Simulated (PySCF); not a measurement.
# Run report: C₆H₁₂O₂, NMR shielding calculation

The run: NMR shielding calculation of C₆H₁₂O₂. Method and program: GIAO PBE0/pcSseg-1 NMR shielding, non-relativistic, IEF-PCM acetone (PySCF 2.14.0).

The geometry comes from this level: PBE0-D3(BJ)/def2-SVP. Figures and captions count atoms from 1; the log counts them from 0 in places.

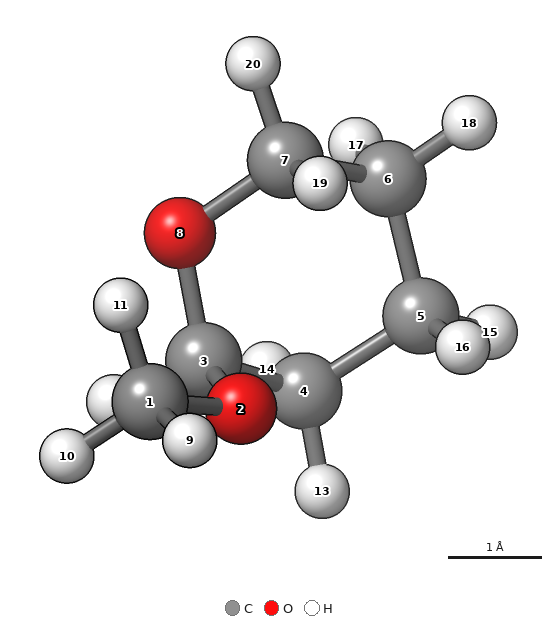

Fig. 1: The structure (ball-and-stick view, seen at a tilt; atoms are numbered from 1 in the order of the input). Bond lengths as drawn: C–C 1.52 Å, C–H 1.10 to 1.11 Å and C–O 1.40 to 1.41 Å.

Summary

| quantity | value |
| --- | --- |
| outcome | converged |
| total energy | −385.818034 hartree |
| HOMO | −7.54 eV |
| LUMO | 1.60 eV |
| dipole moment | 0.36 D |
| isotropic shielding, C | 86.2 to 164.6 ppm |
| isotropic shielding, O | 274.4 to 283.2 ppm |
| isotropic shielding, H | 26.9 to 30.0 ppm |
| hardware | 1 CPU thread, shared host |
| wall time | 30 s |
| peak memory | 1.2 GiB |

Input
```
{"job": {"xc": "PBE0", "basis": "pcSseg-1", "solvent": "acetone", "kind": "nmr", "pop": false}, "charge": 0, "multiplicity": 1}
C      2.404835     0.852445    -0.790221
O      1.239979     0.095176    -0.961654
C      0.835147    -0.588632     0.185435
C     -0.310790    -1.509777    -0.201754
C     -1.564679    -0.709210    -0.531371
C     -1.874410     0.248546     0.613508
C     -0.651257     1.091050     0.930358
O      0.477819     0.288924     1.218297
H      2.619543     1.353544    -1.744043
H      3.267217     0.210881    -0.524829
H      2.289092     1.613055     0.000883
H      1.685141    -1.165546     0.599219
H      0.008114    -2.133946    -1.050012
H     -0.503472    -2.179039     0.652832
H     -2.414099    -1.383201    -0.725047
H     -1.391572    -0.134754    -1.456665
H     -2.156402    -0.324789     1.513676
H     -2.724269     0.905946     0.367778
H     -0.429732     1.763372     0.079886
H     -0.811354     1.716632     1.820684
```

The first line tells a small driver script what to run in PySCF; the rest is the geometry in Å.

Launched with:
```bash
OMP_NUM_THREADS=1 python <driver script> task.json out
```

What the program printed
```
coarse grid: 16128 points
cycle   1  E = -385.6482799907  dE =  1.050e+00  |g| = 7.284e-01  |ddm| = 3.808e+00
cycle   2  E = -385.5828963916  dE =  6.538e-02  |g| = 9.629e-01  |ddm| = 1.194e+00
cycle   3  E = -385.7464208920  dE = -1.635e-01  |g| = 7.191e-02  |ddm| = 7.314e-01
cycle   4  E = -385.7472187496  dE = -7.979e-04  |g| = 2.929e-02  |ddm| = 6.222e-02
cycle   5  E = -385.7474104696  dE = -1.917e-04  |g| = 6.603e-03  |ddm| = 2.623e-02
cycle   6  E = -385.7474197020  dE = -9.232e-06  |g| = 1.244e-03  |ddm| = 5.835e-03
final grid: 154128 points
cycle   7  E = -385.8179925991  dE = -3.650e-05  |g| = 1.464e-02  |ddm| = 3.014e-02
cycle   8  E = -385.8179573066  dE =  3.529e-05  |g| = 2.036e-02  |ddm| = 2.205e-02
cycle   9  E = -385.8180335458  dE = -7.624e-05  |g| = 1.069e-03  |ddm| = 1.281e-02
cycle  10  E = -385.8180337858  dE = -2.400e-07  |g| = 2.077e-04  |ddm| = 1.001e-03
cycle  11  E = -385.8180337936  dE = -7.746e-09  |g| = 7.673e-05  |ddm| = 2.203e-04
cycle  12  E = -385.8180337945  dE = -9.472e-10  |g| = 3.031e-05  |ddm| = 7.403e-05
```

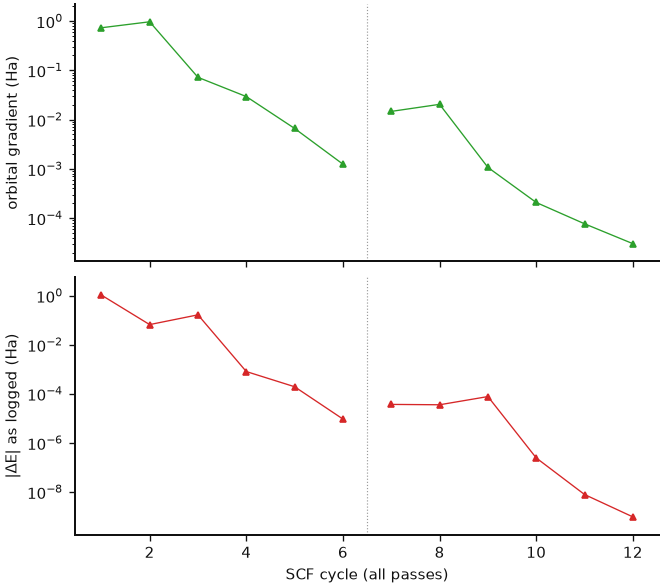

Fig. 2: Convergence of the self-consistent field: orbital gradient and size of the energy change against the SCF cycle. The dotted line marks the change from a coarse to the final integration grid. The first 6 cycles use a coarse grid, the final grid takes over at cycle 7, and the field converges after 12 cycles in all.

```
converged SCF energy = -385.8180337945

GIAO shielding tensors (ppm)
atom      isotropic    diamagn.    paramagn.     s11        s22        s33       span
  0 C      130.213     243.091    -112.878     95.112    111.896    183.631     88.519
  1 O      283.233     400.406    -117.173    238.840    284.987    325.874     87.034
  2 C       86.231     244.701    -158.470     65.743     84.543    108.407     42.664
  3 C      152.414     247.462     -95.049    138.384    154.518    164.338     25.954
  4 C      164.635     246.732     -82.096    155.472    167.191    171.243     15.772
  5 C      156.934     248.512     -91.578    149.660    156.550    164.592     14.932
  6 C      124.385     244.409    -120.023     98.850    117.282    157.024     58.174
  7 O      274.374     399.693    -125.319    233.840    262.189    327.094     93.254
  8 H       27.659      27.862      -0.203     23.572     25.188     34.218     10.646
  9 H       28.206      27.716       0.490     24.109     25.490     35.019     10.910
 10 H       27.661      29.388      -1.727     22.796     26.355     33.832     11.036
 11 H       26.852      31.287      -4.435     24.231     25.145     31.180      6.949
 12 H       29.829      30.146      -0.316     26.008     27.772     35.709      9.701
 13 H       29.705      30.309      -0.604     26.201     27.583     35.330      9.129
 14 H       29.850      28.912       0.938     24.968     27.248     37.335     12.367
 15 H       29.584      30.764      -1.180     25.938     28.490     34.324      8.386
 16 H       29.720      29.680       0.040     25.978     27.640     35.543      9.565
 17 H       29.955      28.869       1.086     25.918     27.090     36.858     10.940
 18 H       27.510      30.916      -3.406     22.915     27.381     32.234      9.319
 19 H       27.801      29.039      -1.238     22.919     26.791     33.693     10.774
```

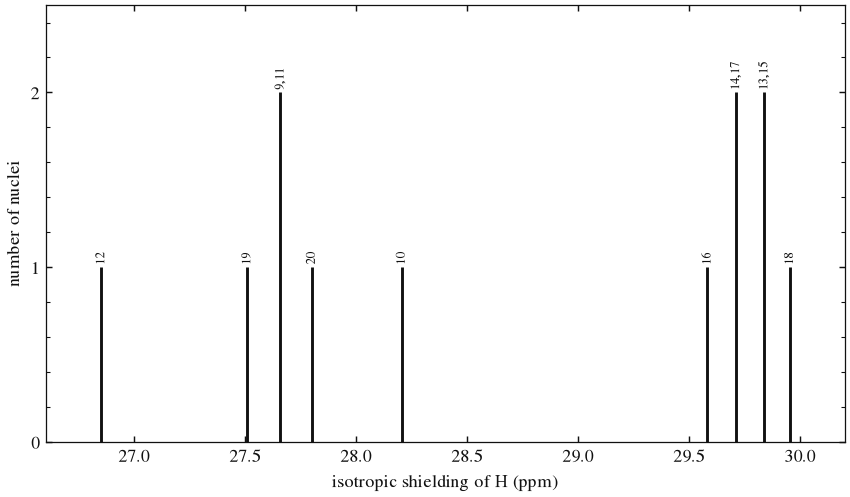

Fig. 3: Isotropic shieldings of the hydrogen nuclei in this fixed geometry, labelled by atom number; shielding grows to the right, so chemical shift grows to the left. The least shielded is H12 (26.9 ppm), the most shielded H18 (30.0 ppm).

Hardware: one thread of Arm Neoverse V2. The machine was shared with other jobs.
